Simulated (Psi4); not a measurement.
# Geometry relaxation of C₂H₄ (part 1 of 4)

System: C₂H₄.
Method: PBE0/6-31+G*, RKS (Psi4 1.11).

The geometry comes from this level: GFN2-xTB.

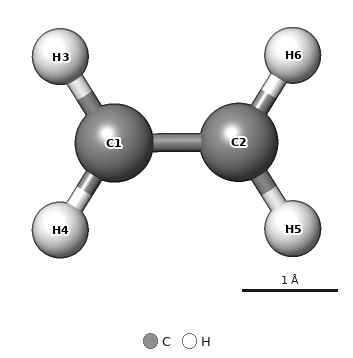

*The structure as given in the input (ball-and-stick view, seen on its broad side; atoms are numbered from 1 in the order of the input).*

Bond lengths as drawn: C–C 1.32 Å and C–H 1.08 Å.

### Input file (run.py)
```python
import psi4

psi4.set_memory('1600 MB')
psi4.set_num_threads(1)
psi4.core.set_output_file('psi4.out', False)

with open('c2h4.xyz') as f:
    atoms = ''.join(f.readlines()[2:])
mol = psi4.geometry('0 1\n' + atoms + 'symmetry c1')

options = {'basis': '6-31+G*', 'reference': 'rks', 'geom_maxiter': 60}
psi4.set_options(options)

e = psi4.optimize("PBE0")
print(f'PBE0 energy: {e:.10f} Eh')
print(mol.to_string(dtype='xyz', units='Angstrom'))
```

### File c2h4.xyz
```
6
C2H4
C     -0.086880    -0.636790    -0.142220
C      0.086650     0.636720     0.142160
H      0.031180    -1.409010     0.600400
H     -0.356240    -0.969850    -1.131230
H     -0.029250     1.409080    -0.600620
H      0.354540     0.969850     1.131520
```

Launch command:
```bash
python run.py
```

### Log
```
gradient() will perform analytic gradient computation.

   => Loading Basis Set <=

    Name: 6-31+G*
    Role: ORBITAL
    Keyword: BASIS

         ---------------------------------------------------------
                                   SCF
                              RKS Reference
                        1 Threads,   1525 MiB Core
         ---------------------------------------------------------

  ==> Geometry <==

    Molecular point group: c1
    Full point group: C1

    Geometry (in Angstrom), charge = 0, multiplicity = 1:

       Center              X                  Y                   Z               Mass
    ------------   -----------------  -----------------  -----------------  -----------------
         C           -0.086789807956    -0.636762550248    -0.142196831176    12.000000000000
         C            0.086740192044     0.636747449752     0.142183168824    12.000000000000
         H            0.031270192044    -1.408982550248     0.600423168824     1.007825032230
         H           -0.356149807956    -0.969822550248    -1.131206831176     1.007825032230
         H           -0.029159807956     1.409107449752    -0.600596831176     1.007825032230
         H            0.354630192044     0.969877449752     1.131543168824     1.007825032230

  Running in c1 symmetry.

  Rotational constants: A =      5.00649  B =      1.02224  C =      0.84891 [cm^-1]
  Rotational constants: A = 150090.72626  B =  30645.94905  C =  25449.59210 [MHz]
  Nuclear repulsion =   33.665849386684904

  Charge       = 0
  Multiplicity = 1
  Electrons    = 16
  Nalpha       = 8
  Nbeta        = 8

  ==> Algorithm <==

  SCF Algorithm Type is DF.
  DIIS enabled.
  MOM disabled.
  Fractional occupation disabled.
  Guess Type is SAD.
  Energy threshold   = 1.00e-08
  Density threshold  = 1.00e-08
  Integral threshold = 1.00e-12

  ==> Primary Basis <==

  Basis Set: 6-31+G*
    Blend: 6-31+G*
    Number of shells: 24
    Number of basis functions: 46
    Number of Cartesian functions: 46
    Spherical Harmonics?: false
    Max angular momentum: 2

  ==> DFT Potential <==

   => LibXC <=

    Version 7.1.2

   => Composite Functional: PBE0 <=

    PBE0 Hyb-GGA Exchange-Correlation Functional

    Deriv               =              1
    GGA                 =           TRUE
    Meta                =          FALSE

    Exchange Hybrid     =           TRUE
    MP2 Hybrid          =          FALSE

   => Exchange Functionals <=

    0.7500   Perdew, Burke & Ernzerhof

   => Exact (HF) Exchange <=

    0.2500               HF

   => Correlation Functionals <=

    1.0000   Perdew, Burke & Ernzerhof

   => LibXC Density Thresholds  <==

    XC_HYB_GGA_XC_PBEH:  1.00E-15

   => Molecular Quadrature <=

    Radial Scheme          =       TREUTLER
    Pruning Scheme         =           NONE
    Nuclear Scheme         =       TREUTLER

    Blocking Scheme        =         OCTREE
    BS radius alpha        =              1
    Pruning alpha          =              1
    Radial Points          =             75
    Spherical Points       =            302
    Total Points           =         131620
    Total Blocks           =           1047
    Max Points             =            256
    Max Functions          =             46
    Weights Tolerance      =       1.00E-15

   => Loading Basis Set <=

    Name: (6-31+G* AUX)
    Role: JKFIT
    Keyword: DF_BASIS_SCF

  ==> Integral Setup <==

  DFHelper Memory: AOs need 0.006 GiB; user supplied 0.947 GiB.
  SCF_SUBTYPE=INCORE selected. In-core MEM_DF algorithm will be used.
  Using in-core AOs.

  ==> MemDFJK: Density-Fitted J/K Matrices <==

    J tasked:                   Yes
    K tasked:                   Yes
    wK tasked:                   No
    Memory [MiB]:               969
    Algorithm:                 Core
    Schwarz Cutoff:           1E-12
    Mask sparsity (%):       0.0000
    Fitting Condition:        1E-10

   => Auxiliary Basis Set <=

  Basis Set: (6-31+G* AUX)
    Blend: HEAVY-AUG-CC-PVDZ-JKFIT
    Number of shells: 92
    Number of basis functions: 302
    Number of Cartesian functions: 302
    Spherical Harmonics?: false
    Max angular momentum: 3

  Cached 100.0% of DFT collocation blocks in 0.171 [GiB].

  Minimum eigenvalue in the overlap matrix is 2.0339594852E-04.
  Reciprocal condition number of the overlap matrix is 2.7537422153E-05.
    Using symmetric orthogonalization.

  ==> Pre-Iterations <==

  SCF Guess: Superposition of Atomic Densities via on-the-fly atomic UHF (no occupation information).

   -------------------------
    Irrep   Nso     Nmo
   -------------------------
     A         46      46
   -------------------------
    Total      46      46
   -------------------------

  ==> Iterations <==

                           Total Energy        Delta E     RMS |[F,P]|

   @DF-RKS iter SAD:   -77.90608495571250   -7.79061e+01   0.00000e+00
   @DF-RKS iter   1:   -78.25476206075473   -3.48677e-01   1.40360e-02 DIIS/ADIIS
   @DF-RKS iter   2:   -78.21378100361358    4.09811e-02   1.48167e-02 DIIS/ADIIS
   @DF-RKS iter   3:   -78.48337627483079   -2.69595e-01   3.41902e-04 DIIS/ADIIS
   @DF-RKS iter   4:   -78.48353528200401   -1.59007e-04   3.50821e-05 DIIS
   @DF-RKS iter   5:   -78.48353694879782   -1.66679e-06   4.80009e-06 DIIS
   @DF-RKS iter   6:   -78.48353697760609   -2.88083e-08   5.37888e-07 DIIS
   @DF-RKS iter   7:   -78.48353697817909   -5.72996e-10   1.51408e-07 DIIS
   @DF-RKS iter   8:   -78.48353697819016   -1.10703e-11   1.18894e-07 DIIS
   @DF-RKS iter   9:   -78.48353697820605   -1.58877e-11   1.07626e-09 DIIS
  Energy and wave function converged.

  ==> Post-Iterations <==

   Electrons on quadrature grid:
      Ntotal   =   15.9999983314 ; deviation = -1.669e-06

    Orbital Energies [Eh]
    ---------------------

    Doubly Occupied:

       1A    -10.236205     2A    -10.235151     3A     -0.790208
       4A     -0.602268     5A     -0.487987     6A     -0.438511
       7A     -0.368268     8A     -0.289203

    Virtual:

       9A      0.004688    10A      0.036705    11A      0.043951
      12A      0.058003    13A      0.078870    14A      0.098070
      15A      0.099489    16A      0.138830    17A      0.170021
      18A      0.197017    19A      0.205589    20A      0.266161
      21A      0.365452    22A      0.368756    23A      0.588186
      24A      0.675862    25A      0.693679    26A      0.746902
      27A      0.800966    28A      0.830077    29A      0.924295
      30A      0.974943    31A      1.008523    32A      1.046137
      33A      1.189476    34A      1.248031    35A      1.465822
      36A      1.536511    37A      1.836731    38A      1.901448
      39A      2.056582    40A      2.153802    41A      2.337134
      42A      2.412521    43A      2.748685    44A      2.752402
      45A      4.174068    46A      4.293055

    Final Occupation by Irrep:
              A
    DOCC [     8 ]
    NA   [     8 ]
    NB   [     8 ]

  @DF-RKS Final Energy:   -78.48353697820605

   => Energetics <=

    Nuclear Repulsion Energy =             33.6658493866849042
    One-Electron Energy =                -170.7872119837909111
    Two-Electron Energy =                  67.8930081342372205
    DFT Exchange-Correlation Energy =      -9.2551825153372551
    Empirical Dispersion Energy =           0.0000000000000000
    VV10 Nonlocal Energy =                  0.0000000000000000
    Total Energy =                        -78.4835369782060468

Computation Completed

Properties will be evaluated at   0.000000,   0.000000,   0.000000 [a0]

Properties computed using the SCF density matrix

 Multipole Moments:

 ------------------------------------------------------------------------------------
     Multipole            Electronic (a.u.)      Nuclear  (a.u.)        Total (a.u.)
 ------------------------------------------------------------------------------------

 L = 1.  Multiply by 2.5417464519 to convert [e a0] to [Debye]
 Dipole X            :         -0.0003535            0.0005538            0.0002003
 Dipole Y            :         -0.0001461            0.0001686            0.0000225
 Dipole Z            :         -0.0001685            0.0001525           -0.0000160
 Magnitude           :                                                    0.0002022

 ------------------------------------------------------------------------------------

	total time  =          2 seconds =       0.03 minutes

         ------------------------------------------------------------
                                   SCF GRAD
         ------------------------------------------------------------

  ==> Geometry <==

    Molecular point group: c1
    Full point group: C1

    Geometry (in Angstrom), charge = 0, multiplicity = 1:

       Center              X                  Y                   Z               Mass
    ------------   -----------------  -----------------  -----------------  -----------------
         C           -0.086789807956    -0.636762550248    -0.142196831176    12.000000000000
         C            0.086740192044     0.636747449752     0.142183168824    12.000000000000
         H            0.031270192044    -1.408982550248     0.600423168824     1.007825032230
         H           -0.356149807956    -0.969822550248    -1.131206831176     1.007825032230
         H           -0.029159807956     1.409107449752    -0.600596831176     1.007825032230
         H            0.354630192044     0.969877449752     1.131543168824     1.007825032230

  Nuclear repulsion =   33.665849386684904

  ==> Basis Set <==

  Basis Set: 6-31+G*
    Blend: 6-31+G*
    Number of shells: 24
    Number of basis functions: 46
    Number of Cartesian functions: 46
    Spherical Harmonics?: false
    Max angular momentum: 2

  ==> DFJKGrad: Density-Fitted SCF Gradients <==

    Gradient:                    1
    J tasked:                  Yes
    K tasked:                  Yes
    wK tasked:                  No
    Integrals threads:           1
    Memory [MiB]:             1144
    Schwarz Cutoff:          1E-12
    Fitting Condition:       1E-10

   => Auxiliary Basis Set <=

  Basis Set: (6-31+G* AUX)
    Blend: HEAVY-AUG-CC-PVDZ-JKFIT
    Number of shells: 92
    Number of basis functions: 302
    Number of Cartesian functions: 302
    Spherical Harmonics?: false
    Max angular momentum: 3

   => Molecular Quadrature <=

    Radial Scheme          =       TREUTLER
    Pruning Scheme         =           NONE
    Nuclear Scheme         =       TREUTLER

    Blocking Scheme        =         OCTREE
    BS radius alpha        =              1
    Pruning alpha          =              1
    Radial Points          =             75
    Spherical Points       =            302
    Total Points           =         131620
    Total Blocks           =           1047
    Max Points             =            256
    Max Functions          =             46
    Weights Tolerance      =       1.00E-15

  -Total Gradient:
     Atom            X                  Y                   Z
    ------   -----------------  -----------------  -----------------
       1        0.001750641441     0.012460170039     0.002714862562
       2       -0.001788651534    -0.012482451861    -0.002721637775
       3       -0.000852348272     0.004852313741    -0.005380505660
       4        0.001738645588     0.001760602969     0.006903057146
       5        0.001016907559    -0.004850943310     0.005385982129
       6       -0.001865204223    -0.001739708250    -0.006901746777

	total time  =          0 seconds =       0.00 minutes

    			-----------------------------------------

    			 OPTKING 3.0: for geometry optimizations

    			        with contributions from

    			-----------------------------------------

	                            ===> Fragment 1 <==

	 Z (Atomic Numbers)          Masses                          Geom
	       6.000000            12.000000         -0.16400897 -1.20330683 -0.26871307
	       6.000000            12.000000          0.16391521  1.20327829  0.26868725
	       1.000000             1.007825          0.05909210 -2.66259114  1.13463535
	       1.000000             1.007825         -0.67302560 -1.83269901 -2.13767110
	       1.000000             1.007825         -0.05510405  2.66282716 -1.13496352
	       1.000000             1.007825          0.67015394  1.83280276  2.13830669

	 - Coordinate -           - BOHR/RAD -       - ANG/DEG -
	 R(1,2)           =         2.487566           1.316363
	 R(1,3)           =         2.036829           1.077843
	 R(1,4)           =         2.036722           1.077787
	 R(2,5)           =         2.036784           1.077820
	 R(2,6)           =         2.036678           1.077763
	 B(1,2,5)         =         2.129646         122.019704
	 B(1,2,6)         =         2.129530         122.013057
	 B(2,1,3)         =         2.129210         121.994737
	 B(2,1,4)         =         2.129571         122.015438
	 B(3,1,4)         =         2.024404         115.989809
	 B(5,2,6)         =         2.024009         115.967187
	 D(3,1,2,5)       =         3.139274         179.867171
	 D(3,1,2,6)       =        -0.000810          -0.046422
	 D(4,1,2,5)       =        -0.003162          -0.181195
	 D(4,1,2,6)       =         3.139938         179.905212

	        --- Internal Coordinate Step in ANG or DEG, aJ/ANG or AJ/DEG ---
	-------------------------------------------------------------------------------
	           Coordinate      Previous         Force          Change          New
	           ----------      --------        ------          ------        ------
	               R(1,2)       1.31636        0.16243        0.01657       1.33293
	               R(1,3)       1.07784        0.05995        0.01059       1.08843
	               R(1,4)       1.07779        0.06025        0.01064       1.08842
	               R(2,5)       1.07782        0.06012        0.01061       1.08843
	               R(2,6)       1.07776        0.06045        0.01067       1.08843
	             B(1,2,5)     122.01970       -0.00003       -0.13600     121.88370
	             B(1,2,6)     122.01306       -0.00003       -0.13235     121.88071
	             B(2,1,3)     121.99474       -0.00003       -0.11912     121.87562
	             B(2,1,4)     122.01544       -0.00003       -0.13388     121.88156
	             B(3,1,4)     115.98981        0.00005        0.25302     116.24282
	             B(5,2,6)     115.96719        0.00006        0.26840     116.23559
	           D(3,1,2,5)     179.86717        0.00001        0.15546     180.02263
	           D(3,1,2,6)      -0.04642        0.00000        0.04642      -0.00000
	           D(4,1,2,5)      -0.18119        0.00001        0.20431       0.02311
	           D(4,1,2,6)     179.90521        0.00000        0.09479     180.00000
	-------------------------------------------------------------------------------

	                                 ==> Convergence Check <==

	Measures of convergence in internal coordinates in au.

	Criteria marked as inactive (o), active & met (*), and active & unmet ( ).

	----------------------------------------------------------------------------------------------~
	   Step    Total Energy     Delta E     Max Force     RMS Force      Max Disp      RMS Disp   ~
	----------------------------------------------------------------------------------------------~
	  Convergence Criteria     1.00e-06 *    3.00e-04 *             o    1.20e-03 *             o~
	----------------------------------------------------------------------------------------------~
	     1     -78.48353698   -7.85e+01      1.97e-02      6.34e-03 o    3.13e-02      1.34e-02 o  ~
	----------------------------------------------------------------------------------------------

Next Geometry in Ang
	Fragment 1 (Ang)

	    C  -0.0879992178  -0.6447450856  -0.1438959878
	    C   0.0882843800   0.6447576858   0.1438784089
	    H   0.0308887384  -1.4228832701   0.6077981846
	    H  -0.3589089752  -0.9788070881  -1.1437335010
	    H  -0.0309233563   1.4230351088  -0.6076280490
	    H   0.3591995832   0.9788073477   1.1437299572

    Structure for next step:
    Molecular point group: c1
    Full point group: C1

    Geometry (in Angstrom), charge = 0, multiplicity = 1:

    C           -0.088130497429    -0.644755948147    -0.143894451971
    C            0.088153100304     0.644746823283     0.143879944739
    H            0.030757458759    -1.422894132665     0.607799720420
    H           -0.359040254874    -0.978817950604    -1.143731965177
    H           -0.031054635950     1.423024246272    -0.607626513160
    H            0.359068303510     0.978796485197     1.143731493037

gradient() will perform analytic gradient computation.

  ==> Geometry <==

    Molecular point group: c1
    Full point group: C1

    Geometry (in Angstrom), charge = 0, multiplicity = 1:

       Center              X                  Y                   Z               Mass
    ------------   -----------------  -----------------  -----------------  -----------------
         C           -0.088130497429    -0.644755948147    -0.143894451971    12.000000000000
         C            0.088153100304     0.644746823283     0.143879944739    12.000000000000
         H            0.030757458759    -1.422894132665     0.607799720420     1.007825032230
         H           -0.359040254874    -0.978817950604    -1.143731965177     1.007825032230
         H           -0.031054635950     1.423024246272    -0.607626513160     1.007825032230
         H            0.359068303510     0.978796485197     1.143731493037     1.007825032230

  Running in c1 symmetry.

  Rotational constants: A =      4.89530  B =      0.99915  C =      0.82979 [cm^-1]
  Rotational constants: A = 146757.36163  B =  29953.79420  C =  24876.41385 [MHz]
  Nuclear repulsion =   33.292335251277748

  Charge       = 0
  Multiplicity = 1
  Electrons    = 16
  Nalpha       = 8
  Nbeta        = 8

  ==> Algorithm <==
```

The Psi4 run behind this (6 atoms in its input) took 8.7 s (wall time) on one thread of Intel Xeon 6975P-C (Granite Rapids). The host was shared with other jobs.
